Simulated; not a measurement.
# Charge states of Al_Si in SiC

Al on a Si site (Al_Si) in SiC (F4̄3m), in a supercell of 54 atoms. The energies are r²SCAN results of an electronic-structure code. Formation energies are given with chemical potentials of the pure elements. For Si that is the Si-rich limit. Other conditions shift all charge states alike, by an amount that depends on the compounds of Al too. The solid line is the lowest formation energy, dotted lines continue each charge state, and the slope is the charge.

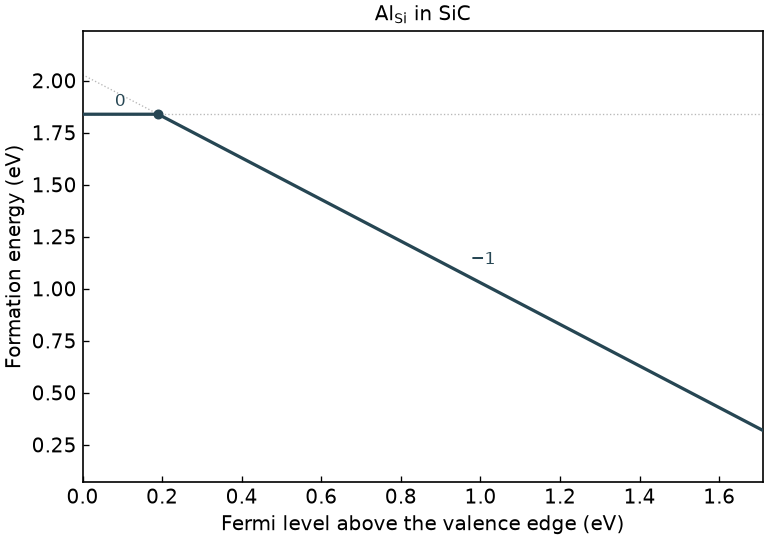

As the Fermi level rises through the gap, the lowest state goes 0 → −1. The transition level is ε(0/−1) = 0.19 eV above the valence edge. ε(0/−1) lies so close to a band edge that a cell of 54 atoms can't tell it from a shallow level.

```
charge state  formation energy at the valence edge (eV)  at the conduction edge (eV)
           0                                       1.84                         1.84
          −1                                       2.03                         0.32
```

Charge states from +1 to −1 were run. In charge state +1 carriers would sit in a band of the host, so it is left out. The corrections for finite cell size reach 0.26 eV. The gap is 1.71 eV in r²SCAN, as a rule still less than the measured one. The chemical potential of Al is that of the pure element; where a compound with the host's elements holds it more firmly, the true limit is lower, which raises all these energies alike and leaves the levels alone.

Unless a measurement is named, the values are calculated.

Measured cost of this study's runs, whether or not they are used above, all on 4 threads of Intel Xeon Platinum 8259CL at 2.50GHz (Skylake/Cascade Lake), shared host:

| run | level | formula | atoms | charge | k-mesh | cutoff | runs | wall time |
| --- | --- | --- | --- | --- | --- | --- | --- | --- |
| relaxation of atoms | r2SCAN | AlSi26C27 | 54 | -1 | 2×2×2 | 500 eV | 1 | 2.3 min |
| relaxation of atoms | r2SCAN, spin-polarised | AlSi26C27 | 54 | 0 | 2×2×2 | 500 eV | 1 | 7.1 min |
| relaxation of atoms | r2SCAN | AlSi26C27 | 54 | +1 | 2×2×2 | 500 eV | 1 | 2.8 min |
| relaxation of atoms | r2SCAN, spin-polarised | AlSi26C27 | 54 | +1 | 2×2×2 | 500 eV | 1 | 5.6 min |
| relaxation of atoms | r2SCAN | SiC | 2 | 0 | 6×6×6 | 500 eV | 1 | 2 s |
| SCF, from a saved state | r2SCAN | AlSi26C27 | 54 | -1 | 2×2×2 | 500 eV | 1 | 35 s |
| SCF, from a saved state | r2SCAN, spin-polarised | AlSi26C27 | 54 | 0 | 2×2×2 | 500 eV | 3 | 83 s to 5.8 min each |
| SCF and fields at the nuclei, from a saved state | r2SCAN, spin-polarised | AlSi26C27 | 54 | 0 | 2×2×2 | 500 eV | 1 | 64 s |
| SCF, from a saved state | r2SCAN | AlSi26C27 | 54 | +1 | 2×2×2 | 500 eV | 1 | 30 s |
| SCF and fields at the nuclei, from a saved state | r2SCAN, spin-polarised | AlSi26C27 | 54 | +1 | 2×2×2 | 500 eV | 1 | 59 s |
| SCF and bands | r2SCAN | SiC | 2 | 0 | 6×6×6 | 500 eV | 1 | 2.9 s |
| place-levels (post-processing) | r2SCAN | AlSi26C27 | 54 | 0 | – | – | 1 | 0.97 s |

Each time is that of one step. Some steps read the files of earlier runs, which need not all be listed here.
